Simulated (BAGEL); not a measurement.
# C2H3Cl2N (SMILES [H]/N=C/C(Cl)Cl) at HF/6-31G(d) (density fitting with qzvpp-jkfit, spherical functions)

What is the energy change on altering one bond length of C2H3Cl2N at HF/6-31G* (density fitting with qzvpp-jkfit, spherical functions)? 

Program for the calculation: BAGEL 1.2.2.

2 further runs of the same task are left out: 2 that didn't finish.

## 1. Starting point

C2H3Cl2N: 8 atoms, total charge 0, spin state singlet. As SMILES, `[H]/N=C/C(Cl)Cl`. Geometry: relaxed at GFN2-xTB. This is one conformer, not always the lowest.

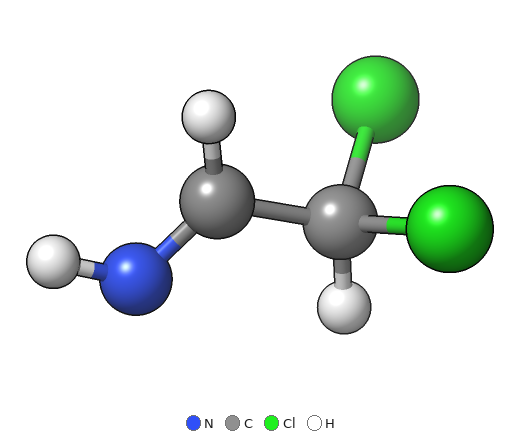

The structure, seen from a chosen angle (nitrogen blue, carbon grey, chlorine green, hydrogen white).

## 2. A single-point energy at HF/6-31G(d) (density fitting with qzvpp-jkfit, spherical functions)

input.json reads:

```json
{ "bagel" : [

{
  "title" : "molecule",
  "basis" : "6-31gs.json",
  "df_basis" : "qzvpp-jkfit",
  "angstrom" : true,
  "geometry" : [
    { "atom" : "N", "xyz" : [    1.087350,   -0.527670,    1.033750 ] },
    { "atom" : "C", "xyz" : [    0.215170,    0.214410,    0.531000 ] },
    { "atom" : "C", "xyz" : [   -0.399460,   -0.188000,   -0.769240 ] },
    { "atom" : "Cl", "xyz" : [   -2.152090,   -0.387770,   -0.544200 ] },
    { "atom" : "Cl", "xyz" : [   -0.082420,    1.080910,   -1.974590 ] },
    { "atom" : "H", "xyz" : [    1.482960,   -0.218650,    1.917920 ] },
    { "atom" : "H", "xyz" : [   -0.165750,    1.155480,    0.941860 ] },
    { "atom" : "H", "xyz" : [    0.014250,   -1.128710,   -1.136500 ] }
  ]
},
{
  "title" : "hf"
},
{
  "title" : "print",
  "file" : "orbitals.molden",
  "orbitals" : true
}

]}
```

The basis set 6-31G* is read from a file made from the Basis Set Exchange's data (not shown).

Command:

```bash
BAGEL_NUM_THREADS=1 BAGEL input.json > input.out
```

Standard output:

```text
* using 1 threads per process

  ===============================================================
  ===============================================================

  *** Geometry ***

  { "atom" : "N", "xyz" : [      2.054794,     -0.997152,      1.953504 ] },
  { "atom" : "C", "xyz" : [      0.406612,      0.405176,      1.003445 ] },
  { "atom" : "C", "xyz" : [     -0.754870,     -0.355269,     -1.453653 ] },
  { "atom" : "Cl", "xyz" : [     -4.066861,     -0.732779,     -1.028389 ] },
  { "atom" : "Cl", "xyz" : [     -0.155751,      2.042624,     -3.731434 ] },
  { "atom" : "H", "xyz" : [      2.802388,     -0.413189,      3.624344 ] },
  { "atom" : "H", "xyz" : [     -0.313222,      2.183541,      1.779857 ] },
  { "atom" : "H", "xyz" : [      0.026929,     -2.132953,     -2.147674 ] },

  Number of auxiliary basis functions:      537

  Since a DF basis is specified, we compute 2- and 3-index integrals:
    o Being stored without compression. Storage requirement is 0.030 GB

  Number of basis functions:       84
  Number of electrons      :       56

    * METHOD: MOLECULE                             0.27

  *** RHF ***

  === Nuclear Repulsion ===
   265.1695482590

      * DIIS with orbital gradients will be used.

  === RHF iteration (6-31gs.json) ===
      0      -1050.68351922          0.01737726           0.08
      1      -1050.78874404          0.01205181           0.07
      2      -1050.85542324          0.00174846           0.07
      3      -1050.85812733          0.00055301           0.07
      4      -1050.85838990          0.00018041           0.07
      5      -1050.85844982          0.00006508           0.07
      6      -1050.85845601          0.00002474           0.08
      7      -1050.85845656          0.00000672           0.07
      8      -1050.85845662          0.00000216           0.07
      9      -1050.85845663          0.00000061           0.07
     10      -1050.85845663          0.00000020           0.07
     11      -1050.85845663          0.00000008           0.07
     12      -1050.85845663          0.00000003           0.07
     13      -1050.85845663          0.00000001           0.07
     14      -1050.85845663          0.00000001           0.07
    * SCF iteration converged.

    * Permanent dipole moment:
           (   -0.281240,    -0.270552,    -0.680944) a.u.

    * METHOD: HF                                   1.26

    * METHOD: PRINT                                0.01

  ===============================================================
```

It took 1.8 s on 1 thread of Arm Neoverse V2, shared host; peak memory 0.13 GiB.

## 3. The distorted shape, same level

hf.json reads:

```json
{ "bagel": [

{
  "title": "molecule",
  "basis": "6-31gs.json",
  "df_basis": "qzvpp-jkfit",
  "angstrom": "true",
  "geometry": [
    { "atom": "N", "xyz": [    1.824889,   -0.044789,    2.594001 ] },
    { "atom": "C", "xyz": [    0.952709,    0.697291,    2.091251 ] },
    { "atom": "C", "xyz": [   -0.399460,   -0.188000,   -0.769240 ] },
    { "atom": "Cl", "xyz": [   -2.152090,   -0.387770,   -0.544200 ] },
    { "atom": "Cl", "xyz": [   -0.082420,    1.080910,   -1.974590 ] },
    { "atom": "H", "xyz": [    2.220499,    0.264231,    3.478171 ] },
    { "atom": "H", "xyz": [    0.571789,    1.638361,    2.502111 ] },
    { "atom": "H", "xyz": [    0.014250,   -1.128710,   -1.136500 ] }
  ]
},
{
  "title": "hf"
},
{
  "title": "print",
  "file": "orbitals.molden",
  "orbitals": "true"
}

]}
```

The basis set 6-31G* is read from a file made from the Basis Set Exchange's data (not shown).

Command:

```bash
BAGEL_NUM_THREADS=1 BAGEL hf.json > hf.out
```

Standard output:

```text
* using 1 threads per process

  ===============================================================
  ===============================================================

  *** Geometry ***

  { "atom" : "N", "xyz" : [      3.448540,     -0.084639,      4.901951 ] },
  { "atom" : "C", "xyz" : [      1.800359,      1.317689,      3.951892 ] },
  { "atom" : "C", "xyz" : [     -0.754870,     -0.355269,     -1.453653 ] },
  { "atom" : "Cl", "xyz" : [     -4.066861,     -0.732779,     -1.028389 ] },
  { "atom" : "Cl", "xyz" : [     -0.155751,      2.042624,     -3.731434 ] },
  { "atom" : "H", "xyz" : [      4.196135,      0.499324,      6.572791 ] },
  { "atom" : "H", "xyz" : [      1.080525,      3.096054,      4.728305 ] },
  { "atom" : "H", "xyz" : [      0.026929,     -2.132953,     -2.147674 ] },

  Number of auxiliary basis functions:      537

  Since a DF basis is specified, we compute 2- and 3-index integrals:
    o Being stored without compression. Storage requirement is 0.030 GB

  Number of basis functions:       84
  Number of electrons      :       56

    * METHOD: MOLECULE                             0.26

  *** RHF ***

  === Nuclear Repulsion ===
   223.7113723207

      * DIIS with orbital gradients will be used.

  === RHF iteration (6-31gs.json) ===
      0      -1050.43022487          0.01711402           0.08
      1      -1050.48175989          0.01555530           0.07
      2      -1050.60669974          0.00246885           0.07
      3      -1050.61160977          0.00149479           0.07
      4      -1050.61332561          0.00054577           0.07
      5      -1050.61377926          0.00025030           0.07
      6      -1050.61394254          0.00011531           0.09
      7      -1050.61397848          0.00004333           0.08
      8      -1050.61398029          0.00003209           0.07
      9      -1050.61398123          0.00001146           0.07
     10      -1050.61398140          0.00000704           0.07
     11      -1050.61398144          0.00000337           0.07
     12      -1050.61398145          0.00000127           0.07
     13      -1050.61398146          0.00000071           0.07
     14      -1050.61398146          0.00000035           0.07
     15      -1050.61398146          0.00000022           0.07
     16      -1050.61398146          0.00000010           0.07
     17      -1050.61398146          0.00000006           0.07
     18      -1050.61398146          0.00000003           0.07
     19      -1050.61398146          0.00000001           0.07
     20      -1050.61398146          0.00000000           0.07
    * SCF iteration converged.

    * Permanent dipole moment:
           (   -0.694541,    -0.502981,    -1.515489) a.u.

    * METHOD: HF                                   1.72

    * METHOD: PRINT                                0.01

  ===============================================================
```

Wall time 2.2 s (1 thread of Arm Neoverse V2, shared host); peak memory 0.13 GiB.

## 4. Outcome

Level: HF/6-31G* (density fitting with qzvpp-jkfit, spherical functions).

```
                                                         quantity           value
                                        first shape: total energy  -1050.85846 Eh
                                       first shape: dipole moment          1.99 D
                                         first shape: HOMO energy       -11.98 eV
                                         first shape: LUMO energy         3.47 eV
                                       first shape: HOMO–LUMO gap        15.44 eV
                                    distorted shape: total energy  -1050.61398 Eh
                                   distorted shape: dipole moment          4.43 D
                                     distorted shape: HOMO energy        -7.45 eV
                                     distorted shape: LUMO energy        -1.21 eV
                                   distorted shape: HOMO–LUMO gap         6.24 eV
energy change with the C2–C3 bond stretched from 1.493 to 3.285 Å        6.653 eV
```

One bond (distorted shape) is far stretched, which a spin-restricted single reference describes badly; a broken-symmetry solution may lie lower. With the C2–C3 bond stretched from 1.493 to 3.285 Å the energy rises by 6.65 eV (153 kcal/mol). The first shape isn't relaxed at this level, so the change isn't measured from a minimum. A restricted reference can't describe the breaking bond well at this length.
